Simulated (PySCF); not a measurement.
## Run report: SiH₄O₄, excited-state calculation

The run: excited-state calculation of SiH₄O₄ (monosilicic acid). Method and program: TDA X3LYP/IGLO-II, vertical, gas phase, core orbitals frozen in the response (PySCF 2.14.0).

The geometry comes from this level: GFN2-xTB. It belongs to a series of runs on one base structure; here: X3LYP/IGLO-II; 12 states, TDA; damp 0.1.

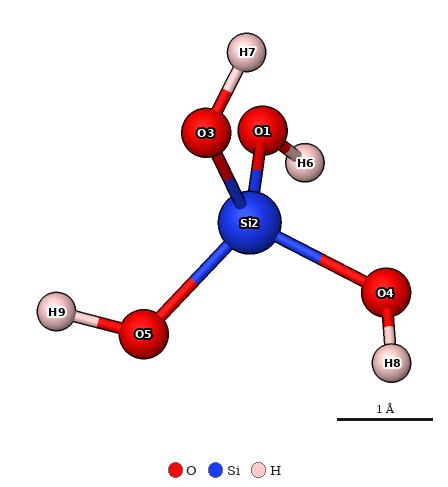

The structure as given in the input (ball-and-stick view, seen at a tilt; atoms are numbered from 1 in the order of the input).

Key numbers

```tsv
quantity	value
outcome	converged
total energy	−592.969739 hartree
HOMO	−8.72 eV
LUMO	0.35 eV
dipole moment	0.02 D
mean polarisability	30.58 a.u.
lowest excitation	7.86 eV
hardware	1 CPU thread, shared host
wall time	7 s
peak memory	0.6 GiB
```

Settings noted for this run: X3LYP/IGLO-II; 12 states, TDA; damp 0.1.

The input
```
{"job": {"kind": "uv", "xc": "X3LYP", "basis": "IGLO-II", "nstates": 12, "ntriplets": 0, "tda": true, "scf": {"damp": 0.1}}, "charge": 0, "multiplicity": 1}
O      0.516668     1.304714    -0.823487
Si     0.001644     0.001000    -0.002015
O      1.146304    -1.139508    -0.171711
O     -1.456836    -0.382174    -0.606583
O     -0.200108     0.222030     1.594804
H     -0.105980     2.003142    -1.001237
H      1.533570    -1.269285    -1.032078
H     -1.996119    -1.005358    -0.129414
H      0.574419     0.271433     2.146541
```

The first line tells a small driver script what to run in PySCF; the rest is the geometry in Å.

Launch command:
```bash
OMP_NUM_THREADS=1 python <driver script> task.json out
```

Output
```
damping 0.10 in the first 6 cycles
final grid: 78248 points
cycle   1  E = -592.6360169860  dE =  9.109e-01  |g| = 1.432e+00  |ddm| = 2.327e+00
cycle   2  E = -592.4914056333  dE =  1.446e-01  |g| = 1.715e+00  |ddm| = 1.462e+00
cycle   3  E = -592.3270280338  dE =  1.644e-01  |g| = 2.108e+00  |ddm| = 1.622e+00
cycle   4  E = -592.0135654032  dE =  3.135e-01  |g| = 2.389e+00  |ddm| = 1.978e+00
cycle   5  E = -591.7312076289  dE =  2.824e-01  |g| = 2.951e+00  |ddm| = 2.253e+00
cycle   6  E = -590.2798559857  dE =  1.451e+00  |g| = 3.845e+00  |ddm| = 3.204e+00
cycle   7  E = -588.6525712813  dE =  1.627e+00  |g| = 5.653e+00  |ddm| = 3.917e+00
cycle   8  E = -592.9100015851  dE = -4.257e+00  |g| = 5.847e-01  |ddm| = 1.742e+00
cycle   9  E = -592.9696182356  dE = -5.962e-02  |g| = 2.602e-02  |ddm| = 2.828e-01
cycle  10  E = -592.9697031709  dE = -8.494e-05  |g| = 1.384e-02  |ddm| = 2.961e-02
cycle  11  E = -592.9697387174  dE = -3.555e-05  |g| = 9.545e-04  |ddm| = 1.076e-02
cycle  12  E = -592.9697387233  dE = -5.937e-09  |g| = 9.776e-04  |ddm| = 8.725e-04
cycle  13  E = -592.9697388761  dE = -1.528e-07  |g| = 6.861e-05  |ddm| = 4.667e-04
cycle  14  E = -592.9697388769  dE = -7.542e-10  |g| = 1.063e-05  |ddm| = 4.249e-05
converged SCF energy = -592.9697388769

Static polarisability (au): isotropic 30.578, principal 29.455 31.129 31.151

Singlet excitations
state   eV       nm        f      main configurations
  1   7.8642    157.7   0.00663   H->L 0.97
  2   7.8711    157.5   0.00681   H-1->L 0.97
  3   8.6073    144.0   0.00000   H-2->L 0.82
  4   8.8076    140.8   0.11557   H-3->L 0.82
  5   9.1043    136.2   0.00353   H->L+2 0.43, H-1->L+1 0.37, H-3->L 0.13
  6   9.1362    135.7   0.00002   H-1->L+1 0.32, H->L+2 0.26, H-2->L 0.14
  7   9.2898    133.5   0.06994   H->L+3 0.53, H-5->L 0.33
  8   9.2930    133.4   0.07221   H-1->L+3 0.50, H-4->L 0.35
  9   9.3607    132.5   0.00002   H->L+1 0.38, H-1->L+2 0.30, H-6->L 0.20
 10   9.4448    131.3   0.00199   H-1->L+2 0.52, H->L+1 0.45
 11   9.4687    130.9   0.05781   H-5->L 0.60, H->L+3 0.34
 12   9.4692    130.9   0.05483   H-4->L 0.58, H-1->L+3 0.37
```

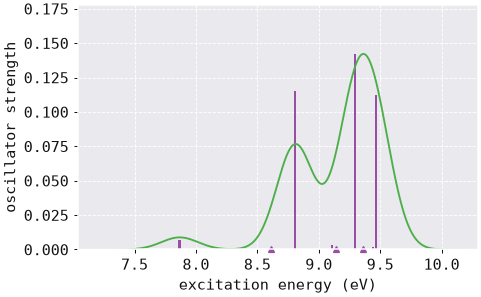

Computed excitations as sticks (degenerate states added up, dark ones marked on the axis), with a Gaussian envelope of 0.35 eV full width at half maximum, scaled to the tallest. Of the 12 states the lowest lies at 7.86 eV (f = 0.007); the strongest line is at 9.29 eV, or 133 nm (f = 0.142, summed over 2 states that lie within 0.004 eV).

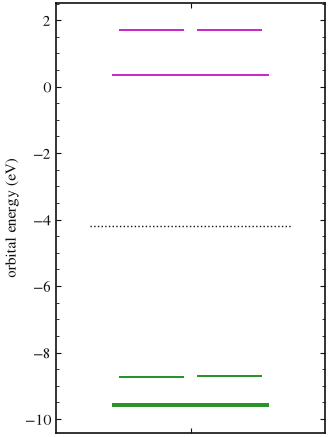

Orbital energies near the frontier; the dotted line parts filled from empty levels, and levels within 0.02 eV of each other stand side by side. Highest filled −8.72 eV, lowest empty 0.35 eV, 9.07 eV apart.

Hardware used: one thread of Intel Xeon 6975P-C. The machine was shared with other jobs.
